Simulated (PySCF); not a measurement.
# C4H7NO2Si (SMILES [H]/N=C/C1=CCO[SiH2]O1): what the fields show

Input file:

```
{"job": {"kind": "nmr", "xc": "PBE0", "basis": "pcSseg-1"}, "charge": 0, "multiplicity": 1}
N      2.938935     0.033849     0.422596
C      1.997695    -0.767786     0.173226
C      0.605065    -0.327306     0.167680
C      0.257411     0.939934     0.413004
C     -1.137682     1.463540     0.419848
O     -2.125168     0.564269    -0.010837
Si    -1.891911    -1.029520    -0.219247
O     -0.279421    -1.321351    -0.103397
H      3.869049    -0.377592     0.403406
H      2.114596    -1.835275    -0.053966
H      1.044097     1.644767     0.622621
H     -1.396089     1.791383     1.438161
H     -1.197916     2.345586    -0.232768
H     -2.292377    -1.339477    -1.580265
H     -2.510699    -1.777033     0.866195
```

Launched as:

```sh
OMP_NUM_THREADS=1 python probes_run.py task.json out
```

Geometry: GFN2-xTB.

All numbers below come from PBE0/pcSseg-1, SCF density, gas phase, non-relativistic (PySCF 2.14.0).

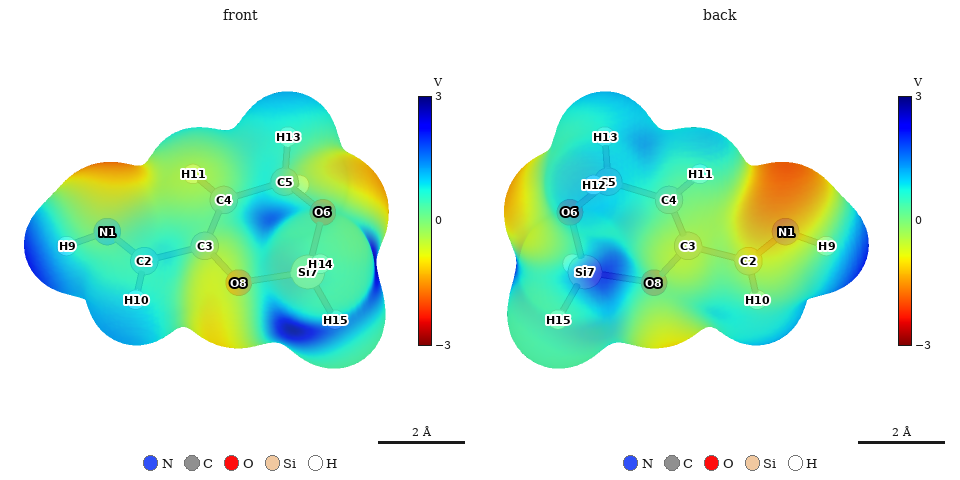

Figure 1. The molecular electrostatic potential painted on the density surface at 0.004 e/bohr³, seen from the front and from behind; the colour scale runs from red (negative) to blue (positive).

Question: Which sites attract a positive test charge, and which a negative one?

Answer: A positive charge is drawn to the negative regions and a negative charge to the positive ones. The most negative region (about −1.9 V) lies over N1, the most positive (about +2.6 V) over Si7. N1 is a likely acceptor of a hydrogen bond.

Question: What dipole moment does the calculation give?

Answer: Its dipole moment is 0.73 D.

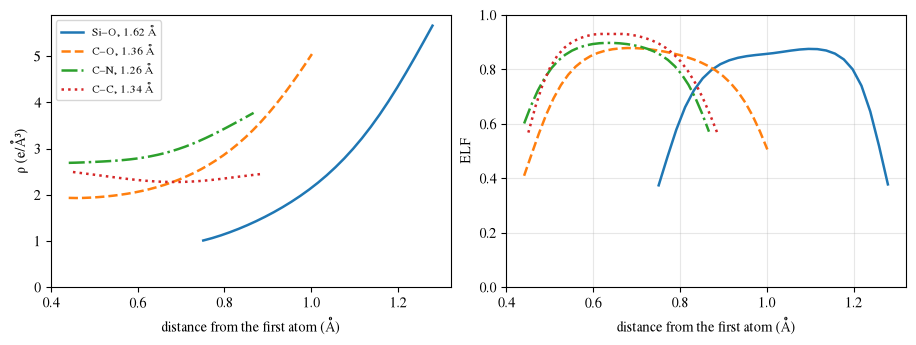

Figure 2. Electron density and ELF along straight lines between neighbouring atoms. The curves leave out the atomic cores.

Question: What kind of bonding do the profiles show?

Answer: Si–O (1.62 Å): ρ at the midpoint is about 1.2 e/Å³; the ELF peaks at about 0.90 between the atoms, as expected for a polar covalent bond.
C–O (1.36 Å): ρ is about 2.3 e/Å³ halfway, with its minimum of 1.9 e/Å³ about 0.5 Å from C; the ELF peaks at about 0.90 between the atoms; a shared but strongly polarised pair.
C–N (1.26 Å): ρ is about 2.8 e/Å³ halfway; the ELF peaks at about 0.90 between the atoms (a short, multiple covalent bond).
C–C (1.34 Å): ρ is about 2.3 e/Å³ halfway; the ELF peaks at about 0.95 between the atoms: a short, multiple covalent bond.

The PBE0/pcSseg-1 NMR shielding run behind this (15 atoms in its input) took 25 s of wall time on one thread of Arm Neoverse V2, with a peak memory of 0.8 GiB. The host was shared, so the time is rough.
